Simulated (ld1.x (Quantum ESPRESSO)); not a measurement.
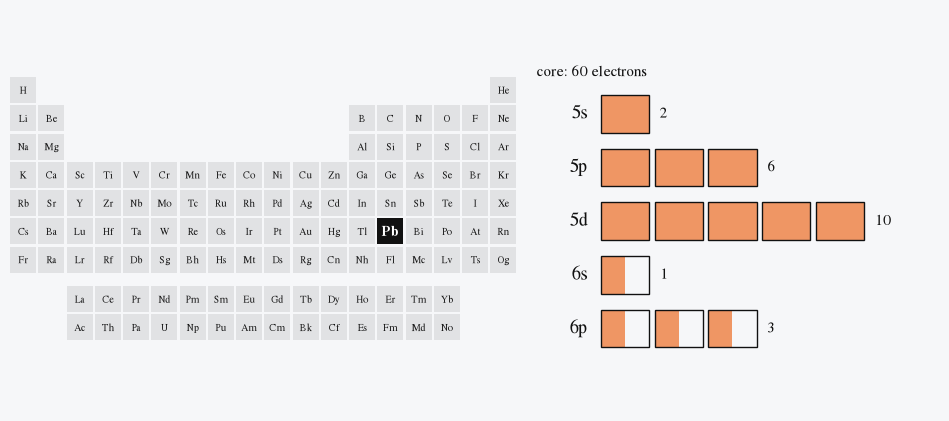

Left, the place of lead in the periodic table; right, the valence shells of the reference configuration: a box for each of the 2l + 1 orbitals, shaded by the share of the shell that is filled, with the electron count at the right.

# Run report: Pb, pseudopotential generation

System: lead (Pb, Z = 82), core [Kr] 4d10 4f14, reference valence 5s2 5p6 5d10 6s1 6p3, valence charge 22.
Method: ultrasoft potential, PBE, scalar-relativistic, made with ld1.x (Quantum ESPRESSO) 7.5.

### Input
```
 &input
   title='Pb', zed=82., rel=1, dft='PBE', iswitch=3,
   config='[Xe] 4f14 5d10 6s1 6p3',
   nld=3, rlderiv=1.60, eminld=-13.0, emaxld=5.0, deld=0.04
 /
 &inputp
   pseudotype=3, tm=.true., lloc=-1, rcloc=1.15,
   nlcc=.false.,
   which_augfun='PSQ', rmatch_augfun=1.25,
   file_pseudopw='Pb.UPF', file_wfcaegen='ae.wfc', file_wfcncgen='nc.wfc', file_beta='beta', file_chi='chi', file_wfcusgen='us.wfc'
 /
6
5S  1  0   2.00   0.00  1.10  1.30  0.0
6S  2  0   1.00   0.00  1.10  1.30  0.0
5P  2  1   6.00   0.00  1.35  1.45  0.0
6P  3  1   3.00   0.00  1.35  1.45  0.0
5D  3  2  10.00   0.00  1.10  1.45  0.0
5D  3  2   0.00   1.65  1.10  1.45  0.0
 &test
   configts(1)='5s2 5p6 5d10 6s1 6p3'
 /
```

Hardware: 1 CPU thread, shared host.

Launched with:
```bash
ld1.x < Pb.in > Pb.out
```

### Output
```
     Program LD1 v.7.5
     --------------------------- All-electron run ----------------------------

     Pb
     scalar relativistic calculation

     atomic number is 82.00
     dft =PBE   lsd =0 sic =0 latt =0  beta=0.20 tr2=1.0E-14
     Exchange-correlation= PBE
                           (   1   4   3   4   0   0   0)
     mesh =1281 r(mesh) =  98.81810 a.u. xmin = -7.00 dx = 0.01250
     1 Ry =  13.60569312 eV, c = 137.03599908

     n l     nl                  e(Ry)          e(Ha)          e(eV)
     1 0     1S 1( 2.00)     -6478.2036     -3239.1018    -88140.4500
     2 0     2S 1( 2.00)     -1158.7904      -579.3952    -15766.1459
     2 1     2P 1( 6.00)      -993.7780      -496.8890    -13521.0378
     3 0     3S 1( 2.00)      -278.2726      -139.1363     -3786.0916
     3 1     3P 1( 6.00)      -230.9699      -115.4849     -3142.5053
     4 0     4S 1( 2.00)       -63.1076       -31.5538      -858.6230
     4 1     4P 1( 6.00)       -47.6096       -23.8048      -647.7621
     3 2     3D 1(10.00)      -182.7833       -91.3916     -2486.8934
     5 0     5S 1( 2.00)       -10.7299        -5.3650      -145.9884
     5 1     5P 1( 6.00)        -6.4425        -3.2213       -87.6552
     4 2     4D 1(10.00)       -29.6876       -14.8438      -403.9201
     4 3     4F 1(14.00)        -9.9017        -4.9508      -134.7193
     5 2     5D 1(10.00)        -1.6812        -0.8406       -22.8734
     6 0     6S 1( 1.00)        -0.9661        -0.4830       -13.1439
     6 1     6P 1( 3.00)        -0.3100        -0.1550        -4.2178

     final scf error:  6.1E-15 reached in  33 iterations

     Etot =  -41763.182638 Ry,  -20881.591319 Ha, -568217.046806 eV

     Ekin =   47221.297867 Ry,   23610.648933 Ha,  642478.487645 eV
     Encl = -104280.686275 Ry,  -52140.343137 Ha,-1418811.016110 eV
     Eh   =   16068.826858 Ry,    8034.413429 Ha,  218627.527077 eV
     Exc  =    -772.621088 Ry,    -386.310544 Ha,  -10512.045417 eV

     normalization and overlap integrals

     s(1S/1S) =  1.000000  <r> =   0.0160  <r2> =    0.0004  r(max) =   0.0099
     s(2S/2S) =  1.000000  <r> =   0.0676  <r2> =    0.0054  r(max) =   0.0575
     s(2P/2P) =  1.000000  <r> =   0.0614  <r2> =    0.0046  r(max) =   0.0476
     s(3S/3S) =  1.000000  <r> =   0.1745  <r2> =    0.0348  r(max) =   0.1601
     s(3P/3P) =  1.000000  <r> =   0.1765  <r2> =    0.0361  r(max) =   0.1622
     s(4S/4S) =  1.000000  <r> =   0.3842  <r2> =    0.1665  r(max) =   0.3609
     s(4P/4P) =  1.000000  <r> =   0.4100  <r2> =    0.1909  r(max) =   0.3842
     s(3D/3D) =  1.000000  <r> =   0.1599  <r2> =    0.0299  r(max) =   0.1311
     s(5S/5S) =  1.000000  <r> =   0.8534  <r2> =    0.8159  r(max) =   0.7932
     s(5P/5P) =  1.000000  <r> =   0.9766  <r2> =    1.0756  r(max) =   0.8766
     s(4D/4D) =  1.000000  <r> =   0.4310  <r2> =    0.2143  r(max) =   0.3890
     s(4F/4F) =  1.000000  <r> =   0.4539  <r2> =    0.2467  r(max) =   0.3520
     s(5D/5D) =  1.000000  <r> =   1.2975  <r2> =    1.9593  r(max) =   1.0707
     s(6S/6S) =  1.000000  <r> =   2.2766  <r2> =    5.8806  r(max) =   1.9509
     s(6P/6P) =  1.000000  <r> =   3.2317  <r2> =   12.1284  r(max) =   2.6007

     ------------------------ End of All-electron run ------------------------

     --------------------- Generating US pseudopotential ---------------------

      Generating local potential from pseudized AE potential:
      Matching radius rcloc =   1.1500

      Local pseudo, rcloc= 1.154 Estimated cut-off energy=    18.86 Ry
      Wfc-us  5S rcutus= 1.308  Estimated cut-off energy=    32.31 Ry
      Wfc-us  6S rcutus= 1.308  Estimated cut-off energy=    64.20 Ry
      Wfc-us  5P rcutus= 1.445  Estimated cut-off energy=    40.87 Ry
      Wfc-us  6P rcutus= 1.445  Estimated cut-off energy=    74.08 Ry
      Wfc-us  5D rcutus= 1.445  Estimated cut-off energy=    55.50 Ry
      Wfc-us  5D rcutus= 1.445  Estimated cut-off energy=    74.24 Ry

     Q pseudized with Bessel functions
     Expected ecutrho=     264.8091 due to l1=  2   l2=  2

 %%%%%%%%%%%%%%%%%%%%%%%%%%%%%%%%%%%%%%%%%%%%%%%%%%%%%%%%%%%%%%%%%%%%%%%%%%%%%%
     Error in routine chargeps (1):
     negative rho
 %%%%%%%%%%%%%%%%%%%%%%%%%%%%%%%%%%%%%%%%%%%%%%%%%%%%%%%%%%%%%%%%%%%%%%%%%%%%%%

     stopping ...
```

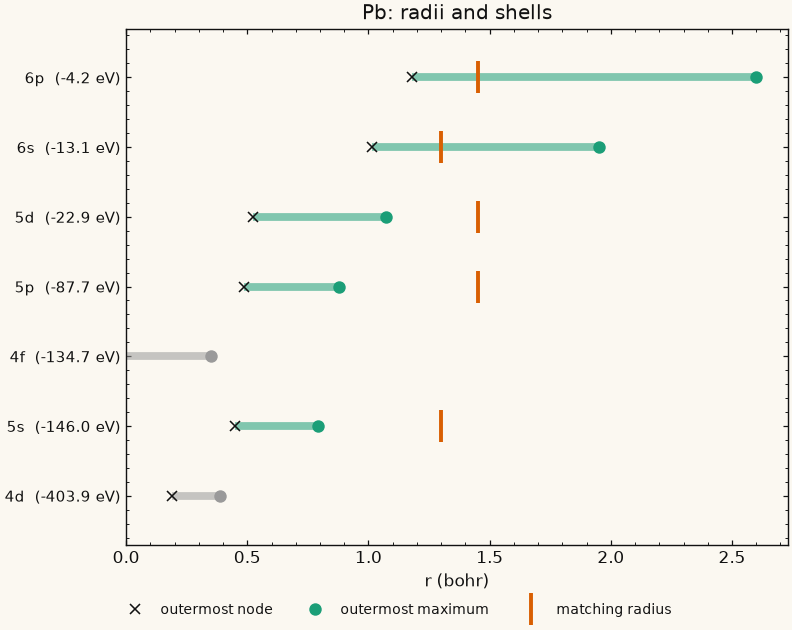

Outer shells of the all-electron reference atom: each bar runs from the outermost node (or the nucleus) to the outermost maximum of u(r); the tick is the radius chosen for the pseudo-wave. Shells without a tick have no pseudo-wave of their own. Levels, nodes and maxima are from ld1.x, scalar-relativistic.

- Radii against the shells: 5s: 1.30 bohr, outside the maximum; 5p: 1.45 bohr, outside the maximum; 5d: 1.45 bohr, outside the maximum; 6s: 1.30 bohr, between node and maximum; 6p: 1.45 bohr, between node and maximum.

### What the run reported

- outcome: ended with an error

### Diagnosis

The generator stopped with the message “chargeps: negative rho”. In words: the spherical valence density built from the smooth waves and the augmentation charge turned negative at some radius.

Time and hardware: the calculation behind this lasted 0.19 s of wall time on one thread (processor not recorded).
